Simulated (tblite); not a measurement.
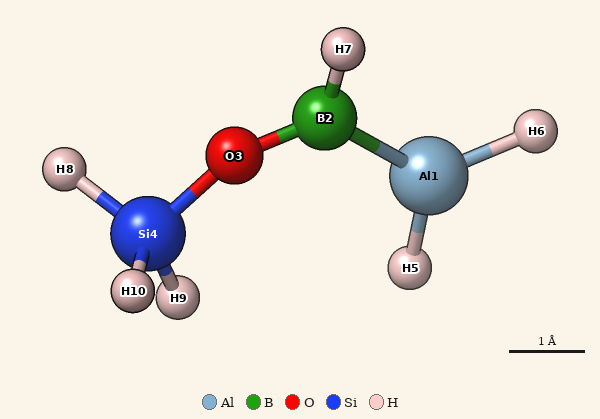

*The starting structure (ball-and-stick view, seen at a tilt; atoms are numbered from 1 in the order of the input). Sticks mark near contacts.*

## Geometry relaxation, with input and output: AlBSiH₆O (part 1 of 3)

System: AlBSiH₆O, SMILES [AlH2][BH]O[SiH3].
Method: GFN2-xTB, R-SCC (tblite 0.8.0).

The geometry comes from this level: GFN2-xTB.

Input file (job.py):
```python
# GFN2-xTB geometry optimisation
import json
import numpy as np
from tblite.interface import Calculator
from tblite.interface import symbols_to_numbers
from scipy.optimize import minimize

symbols = list(map(str, np.loadtxt("input.xyz", skiprows=2, usecols=0, dtype=str, ndmin=1)))
numbers = np.array(symbols_to_numbers(symbols))
positions = np.loadtxt("input.xyz", skiprows=2, usecols=(1, 2, 3), ndmin=2) / 0.5291772

calculator = Calculator("GFN2-xTB", numbers, positions, charge=0, uhf=0)
calculator.set("verbosity", 0)
calculator.set("accuracy", 0.01)
last, frames, energies, grads = [None], [], [], []

def fun(x):
    calculator.update(x.reshape(-1, 3))
    last[0] = calculator.singlepoint(last[0])
    return float(last[0].get('energy')), last[0].get('gradient').ravel()

def show(x):
    e, g = fun(x)
    frames.append(x.reshape(-1, 3).tolist())
    energies.append(e)
    grads.append(g.reshape(-1, 3).tolist())
    print(f"{len(energies) - 1:4d} {e:16.9f} {np.abs(g).max():12.3e} {np.linalg.norm(g):12.3e}")

print("step      energy/Eh       max grad     grad norm")
show(positions.ravel())
opt = minimize(fun, positions.ravel(), jac=True, method="BFGS", callback=show, options={"gtol": 3e-05, "maxiter": 500})
print("converged:", opt.success, "-", opt.message)
fun(opt.x)
wfn = last[0]
final = opt.x.reshape(-1, 3)
print("final geometry (angstrom)")
for s, p in zip(symbols, final * 0.529177210903):
    print(f"{s:<2} {p[0]:12.6f} {p[1]:12.6f} {p[2]:12.6f}")
print(f"Total energy: {wfn.get('energy'):.8f} Eh")
eps = np.atleast_2d(wfn.get("orbital-energies")) * 27.211386
occ = np.atleast_2d(wfn.get("orbital-occupations"))
filled = occ.sum(axis=0) if eps.shape[0] == 1 else occ[0]
homo = np.nonzero(filled > 0.5)[0].max()
print("  MO   occupation   energy/eV")
for i in range(max(0, homo - 4), min(eps.shape[1], homo + 5)):
    print(f"{i + 1:4d} {filled[i]:10.4f} {eps[0, i]:12.4f}")
mu = wfn.get("dipole") * 2.541746
print(f"|mu|: {np.linalg.norm(mu):.4f} D, components " + " ".join(f"{c:.4f}" for c in mu))
q = wfn.get("charges")
print("Charges:", " ".join(f"{s}{i + 1}={c:+.4f}" for i, (s, c) in enumerate(zip(symbols, q))))
out = {k: np.asarray(wfn.get(k)).tolist() for k in ("energy", "gradient", "charges", "dipole", "orbital-energies", "orbital-occupations")}
out.update(symbols=symbols, positions=(positions * 0.529177210903).tolist(), final=final.tolist(), frames=frames, step_energies=energies, grads=grads, success=bool(opt.success))
json.dump(out, open("results.json", "w"))
```

File input.xyz:
```
10
start geometry
Al    -0.167890     2.160640    -0.005920
B     -0.349690     0.395970     1.146240
O     -0.109650    -0.805110     0.652990
Si     0.293610    -1.786610    -0.566790
H      0.290200     2.204550    -1.510020
H     -0.467680     3.589900     0.560580
H     -0.668110     0.407690     2.300550
H     -0.837760    -2.711110    -0.642190
H      0.478160    -1.054000    -1.824850
H      1.538820    -2.401920    -0.110590
```

Hardware: 1 thread of Intel Xeon @ 2.50GHz (Skylake/Cascade Lake), 189 GiB of memory available, shared host.

Command:
```bash
python job.py
```

Output:
```
step      energy/Eh       max grad     grad norm
   0    -11.216475036    5.755e-04    8.304e-04
   1    -11.216475636    4.263e-04    6.331e-04
   2    -11.216476506    2.284e-04    4.423e-04
   3    -11.216477002    3.465e-04    5.289e-04
   4    -11.216477422    3.464e-04    5.656e-04
   5    -11.216478033    2.428e-04    5.069e-04
   6    -11.216478479    1.804e-04    4.206e-04
   7    -11.216478782    1.771e-04    4.097e-04
   8    -11.216479114    2.400e-04    4.483e-04
   9    -11.216479508    2.482e-04    4.796e-04
  10    -11.216479952    1.769e-04    4.779e-04
  11    -11.216480373    1.885e-04    4.671e-04
  12    -11.216480768    1.664e-04    4.624e-04
  13    -11.216481143    2.074e-04    4.443e-04
  14    -11.216481488    1.662e-04    4.193e-04
  15    -11.216481816    1.759e-04    4.326e-04
  16    -11.216482198    2.124e-04    4.959e-04
  17    -11.216482704    2.489e-04    5.590e-04
  18    -11.216483261    2.651e-04    5.205e-04
  19    -11.216483659    1.724e-04    3.723e-04
  20    -11.216483856    1.030e-04    2.778e-04
  21    -11.216483983    8.751e-05    2.747e-04
  22    -11.216484143    1.301e-04    3.148e-04
  23    -11.216484365    1.546e-04    3.588e-04
  24    -11.216484609    1.652e-04    3.517e-04
  25    -11.216484806    1.211e-04    2.926e-04
  26    -11.216484937    1.040e-04    2.402e-04
  27    -11.216485034    9.690e-05    2.167e-04
  28    -11.216485118    8.925e-05    2.066e-04
  29    -11.216485193    7.312e-05    2.010e-04
  30    -11.216485267    7.631e-05    2.065e-04
  31    -11.216485353    8.417e-05    2.285e-04
  32    -11.216485462    8.181e-05    2.514e-04
  33    -11.216485574    9.367e-05    2.371e-04
  34    -11.216485657    6.062e-05    1.828e-04
  35    -11.216485706    6.015e-05    1.507e-04
  36    -11.216485748    6.942e-05    1.650e-04
  37    -11.216485813    8.569e-05    2.184e-04
  38    -11.216485917    1.307e-04    2.809e-04
  39    -11.216486074    1.556e-04    3.153e-04
  40    -11.216486237    1.218e-04    2.763e-04
  41    -11.216486344    8.216e-05    2.153e-04
  42    -11.216486426    9.482e-05    2.121e-04
  43    -11.216486517    1.008e-04    2.581e-04
  44    -11.216486663    1.287e-04    3.273e-04
  45    -11.216486895    1.827e-04    3.999e-04
  46    -11.216487244    2.544e-04    4.677e-04
  47    -11.216487648    2.653e-04    5.042e-04
  48    -11.216488122    2.209e-04    5.214e-04
  49    -11.216488634    2.356e-04    5.316e-04
  50    -11.216489152    2.271e-04    5.376e-04
  51    -11.216489688    2.053e-04    5.510e-04
  52    -11.216490280    2.390e-04    5.774e-04
  53    -11.216490918    2.353e-04    5.730e-04
  54    -11.216491461    2.217e-04    4.693e-04
  55    -11.216491770    1.280e-04    3.193e-04
  56    -11.216491917    9.747e-05    2.573e-04
  57    -11.216492037    1.078e-04    2.748e-04
  58    -11.216492212    1.248e-04    3.316e-04
  59    -11.216492441    1.568e-04    3.491e-04
  60    -11.216492630    1.262e-04    2.538e-04
  61    -11.216492711    7.781e-05    1.457e-04
  62    -11.216492742    7.518e-05    1.282e-04
  63    -11.216492776    7.089e-05    1.547e-04
  64    -11.216492833    1.037e-04    2.032e-04
  65    -11.216492931    1.515e-04    2.593e-04
  66    -11.216493092    1.878e-04    3.071e-04
  67    -11.216493304    1.748e-04    3.014e-04
  68    -11.216493404    1.017e-04    2.160e-04
  69    -11.216493475    7.303e-05    1.402e-04
  70    -11.216493507    5.471e-05    1.466e-04
  71    -11.216493558    9.676e-05    1.772e-04
  72    -11.216493633    1.155e-04    1.987e-04
  73    -11.216493713    8.511e-05    1.605e-04
  74    -11.216493752    4.521e-05    8.029e-05
  75    -11.216493762    2.493e-05    4.719e-05
converged: True - Optimization terminated successfully.
final geometry (angstrom)
Al    -0.183148     2.163319    -0.004800
B     -0.330351     0.399954     1.155850
O     -0.096427    -0.795040     0.646088
Si     0.299567    -1.785292    -0.568034
H      0.231372     2.193688    -1.522372
H     -0.480536     3.595996     0.553229
H     -0.631933     0.399330     2.316098
H     -0.866305    -2.661204    -0.682835
H      0.553753    -1.055886    -1.815219
H      1.504017    -2.454865    -0.078005
Total energy: -11.21649376 Eh
  MO   occupation   energy/eV
   7     2.0000     -12.2390
   8     2.0000     -11.7638
   9     2.0000     -11.7522
  10     2.0000     -10.8842
  11     2.0000      -9.5506
  12     0.0000      -7.2661
  13     0.0000      -5.3682
  14     0.0000      -5.3422
  15     0.0000      -5.2869
|mu|: 2.5757 D, components 0.1442 -2.5529 0.3095
Charges: Al1=+0.3223 B2=+0.2520 O3=-0.3619 Si4=+0.5034 H5=-0.1973 H6=-0.1950 H7=-0.0878 H8=-0.0810 H9=-0.0740 H10=-0.0807
```

Trajectory as extended XYZ (Å, eV, eV/Å), 46 of the 76 frames kept, from step=0 to step=75:
```
10
Properties=species:S:1:pos:R:3:forces:R:3 step=0 energy=-305.21584
Al   -0.1679    2.1606   -0.0059    0.0028   0.0044  -0.0039
B    -0.3497    0.3960    1.1462    0.0080  -0.0022  -0.0083
O    -0.1096   -0.8051    0.6530    0.0001   0.0070  -0.0189
Si    0.2936   -1.7866   -0.5668   -0.0076   0.0021  -0.0067
H     0.2902    2.2045   -1.5100   -0.0018  -0.0022  -0.0032
H    -0.4677    3.5899    0.5606   -0.0019  -0.0018   0.0007
H    -0.6681    0.4077    2.3005   -0.0078  -0.0017   0.0296
H    -0.8378   -2.7111   -0.6422    0.0030   0.0037  -0.0008
H     0.4782   -1.0540   -1.8249   -0.0004  -0.0039   0.0051
H     1.5388   -2.4019   -0.1106    0.0055  -0.0053   0.0064
10
Properties=species:S:1:pos:R:3:forces:R:3 step=2 energy=-305.21587
Al   -0.1678    2.1608   -0.0061    0.0026   0.0019  -0.0010
B    -0.3494    0.3959    1.1461    0.0014   0.0027   0.0111
O    -0.1097   -0.8048    0.6523   -0.0018   0.0086  -0.0118
Si    0.2934   -1.7866   -0.5670    0.0048  -0.0049  -0.0024
H     0.2901    2.2045   -1.5102   -0.0017  -0.0018  -0.0039
H    -0.4678    3.5898    0.5606   -0.0019  -0.0005   0.0004
H    -0.6684    0.4076    2.3015   -0.0010  -0.0033   0.0068
H    -0.8377   -2.7110   -0.6422   -0.0010   0.0003  -0.0013
H     0.4782   -1.0541   -1.8247    0.0006  -0.0012  -0.0011
H     1.5390   -2.4021   -0.1104   -0.0020  -0.0018   0.0033
10
Properties=species:S:1:pos:R:3:forces:R:3 step=3 energy=-305.21589
Al   -0.1677    2.1609   -0.0062    0.0023   0.0000   0.0014
B    -0.3493    0.3960    1.1462   -0.0013   0.0045   0.0178
O    -0.1097   -0.8045    0.6517   -0.0026   0.0094  -0.0070
Si    0.2934   -1.7867   -0.5672    0.0087  -0.0059   0.0008
H     0.2901    2.2044   -1.5103   -0.0017  -0.0016  -0.0041
H    -0.4678    3.5898    0.5606   -0.0019   0.0005   0.0000
H    -0.6685    0.4075    2.3022    0.0025  -0.0048  -0.0047
H    -0.8377   -2.7109   -0.6423   -0.0028  -0.0015  -0.0015
H     0.4782   -1.0542   -1.8246    0.0014  -0.0001  -0.0047
H     1.5390   -2.4022   -0.1102   -0.0046  -0.0005   0.0020
10
Properties=species:S:1:pos:R:3:forces:R:3 step=5 energy=-305.21592
Al   -0.1673    2.1611   -0.0062    0.0018  -0.0029   0.0058
B    -0.3490    0.3962    1.1472   -0.0014   0.0052   0.0110
O    -0.1099   -0.8034    0.6502   -0.0024   0.0078   0.0011
Si    0.2937   -1.7870   -0.5675    0.0034   0.0015   0.0052
H     0.2898    2.2041   -1.5108   -0.0022  -0.0019  -0.0023
H    -0.4681    3.5897    0.5607   -0.0018   0.0024  -0.0014
H    -0.6687    0.4070    2.3033    0.0054  -0.0082  -0.0125
H    -0.8377   -2.7109   -0.6424   -0.0024  -0.0024  -0.0015
H     0.4783   -1.0544   -1.8247    0.0032  -0.0008  -0.0075
H     1.5389   -2.4025   -0.1097   -0.0037  -0.0008   0.0021
10
Properties=species:S:1:pos:R:3:forces:R:3 step=7 energy=-305.21594
Al   -0.1670    2.1612   -0.0060    0.0016  -0.0008   0.0053
B    -0.3488    0.3966    1.1482    0.0026   0.0039  -0.0073
O    -0.1101   -0.8023    0.6491   -0.0006   0.0026   0.0033
Si    0.2940   -1.7872   -0.5675   -0.0064   0.0089   0.0025
H     0.2896    2.2039   -1.5112   -0.0031  -0.0028   0.0017
H    -0.4683    3.5898    0.5606   -0.0013   0.0025  -0.0024
H    -0.6686    0.4063    2.3037    0.0029  -0.0091  -0.0022
H    -0.8378   -2.7109   -0.6426    0.0014   0.0005  -0.0008
H     0.4785   -1.0547   -1.8251    0.0037  -0.0042  -0.0036
H     1.5387   -2.4028   -0.1092   -0.0009  -0.0015   0.0034
10
Properties=species:S:1:pos:R:3:forces:R:3 step=8 energy=-305.21594
Al   -0.1669    2.1612   -0.0058    0.0016   0.0023   0.0028
B    -0.3487    0.3969    1.1485    0.0040   0.0028  -0.0123
O    -0.1103   -0.8018    0.6489    0.0003  -0.0005   0.0023
Si    0.2940   -1.7870   -0.5674   -0.0075   0.0083  -0.0009
H     0.2894    2.2037   -1.5113   -0.0035  -0.0033   0.0040
H    -0.4685    3.5899    0.5605   -0.0010   0.0020  -0.0027
H    -0.6685    0.4058    2.3037    0.0011  -0.0079   0.0042
H    -0.8379   -2.7109   -0.6427    0.0032   0.0025  -0.0002
H     0.4786   -1.0548   -1.8254    0.0035  -0.0056  -0.0007
H     1.5386   -2.4029   -0.1090   -0.0016  -0.0006   0.0035
10
Properties=species:S:1:pos:R:3:forces:R:3 step=10 energy=-305.21597
Al   -0.1663    2.1613   -0.0052    0.0009   0.0091  -0.0033
B    -0.3482    0.3977    1.1489    0.0032  -0.0011  -0.0077
O    -0.1105   -0.8005    0.6481    0.0018  -0.0059  -0.0008
Si    0.2938   -1.7864   -0.5673   -0.0009  -0.0009  -0.0071
H     0.2888    2.2031   -1.5115   -0.0039  -0.0041   0.0080
H    -0.4689    3.5903    0.5602   -0.0003   0.0018  -0.0027
H    -0.6681    0.4041    2.3039   -0.0004  -0.0023   0.0081
H    -0.8378   -2.7108   -0.6429    0.0039   0.0054   0.0010
H     0.4793   -1.0555   -1.8261    0.0031  -0.0060   0.0027
H     1.5381   -2.4033   -0.1081   -0.0073   0.0039   0.0019
10
Properties=species:S:1:pos:R:3:forces:R:3 step=12 energy=-305.21599
Al   -0.1658    2.1619   -0.0046   -0.0014   0.0073  -0.0023
B    -0.3475    0.3985    1.1491   -0.0006  -0.0062   0.0076
O    -0.1108   -0.7994    0.6471    0.0019  -0.0053  -0.0024
Si    0.2935   -1.7858   -0.5675    0.0064  -0.0076  -0.0049
H     0.2879    2.2022   -1.5113   -0.0026  -0.0032   0.0063
H    -0.4693    3.5907    0.5597    0.0001   0.0047  -0.0024
H    -0.6677    0.4023    2.3045    0.0021   0.0034  -0.0021
H    -0.8376   -2.7104   -0.6432   -0.0009   0.0036   0.0009
H     0.4801   -1.0566   -1.8268    0.0036  -0.0024  -0.0014
H     1.5372   -2.4034   -0.1071   -0.0086   0.0057   0.0006
10
Properties=species:S:1:pos:R:3:forces:R:3 step=13 energy=-305.21600
Al   -0.1655    2.1624   -0.0045   -0.0030   0.0027   0.0015
B    -0.3472    0.3987    1.1493   -0.0013  -0.0077   0.0107
O    -0.1108   -0.7990    0.6466    0.0017  -0.0033  -0.0024
Si    0.2935   -1.7857   -0.5677    0.0055  -0.0064  -0.0021
H     0.2874    2.2018   -1.5110   -0.0014  -0.0022   0.0034
H    -0.4695    3.5910    0.5595    0.0001   0.0069  -0.0022
H    -0.6675    0.4015    2.3049    0.0031   0.0050  -0.0060
H    -0.8375   -2.7102   -0.6432   -0.0040   0.0015   0.0003
H     0.4805   -1.0571   -1.8271    0.0041  -0.0004  -0.0044
H     1.5367   -2.4034   -0.1067   -0.0046   0.0039   0.0013
10
Properties=species:S:1:pos:R:3:forces:R:3 step=15 energy=-305.21602
Al   -0.1653    2.1632   -0.0040   -0.0054  -0.0064   0.0086
B    -0.3467    0.3987    1.1498    0.0004  -0.0056   0.0023
O    -0.1108   -0.7985    0.6458    0.0011  -0.0001  -0.0018
Si    0.2936   -1.7857   -0.5682   -0.0023   0.0006   0.0000
H     0.2866    2.2009   -1.5105    0.0004  -0.0005  -0.0015
H    -0.4699    3.5919    0.5589    0.0003   0.0090  -0.0021
H    -0.6671    0.4004    2.3052    0.0021   0.0051  -0.0019
H    -0.8375   -2.7097   -0.6434   -0.0075  -0.0012  -0.0010
H     0.4815   -1.0581   -1.8278    0.0043   0.0010  -0.0065
H     1.5356   -2.4032   -0.1058    0.0067  -0.0019   0.0037
10
Properties=species:S:1:pos:R:3:forces:R:3 step=17 energy=-305.21604
Al   -0.1653    2.1639   -0.0029   -0.0060  -0.0078   0.0089
B    -0.3461    0.3985    1.1507    0.0026   0.0029  -0.0119
O    -0.1108   -0.7979    0.6446    0.0001   0.0004   0.0002
Si    0.2936   -1.7856   -0.5688   -0.0067   0.0035  -0.0029
H     0.2855    2.1997   -1.5097    0.0006   0.0003  -0.0013
H    -0.4703    3.5936    0.5580    0.0010   0.0054  -0.0023
H    -0.6663    0.3993    2.3054   -0.0007   0.0024   0.0103
H    -0.8380   -2.7091   -0.6436   -0.0067  -0.0006  -0.0023
H     0.4831   -1.0593   -1.8292    0.0031  -0.0008  -0.0024
H     1.5345   -2.4030   -0.1044    0.0128  -0.0058   0.0038
```

The tblite run behind this (10 atoms in its input) took 2.5 s of wall time on one thread of Intel Xeon at 2.5 GHz (Skylake/Cascade Lake). The machine was shared, so the time is rough.
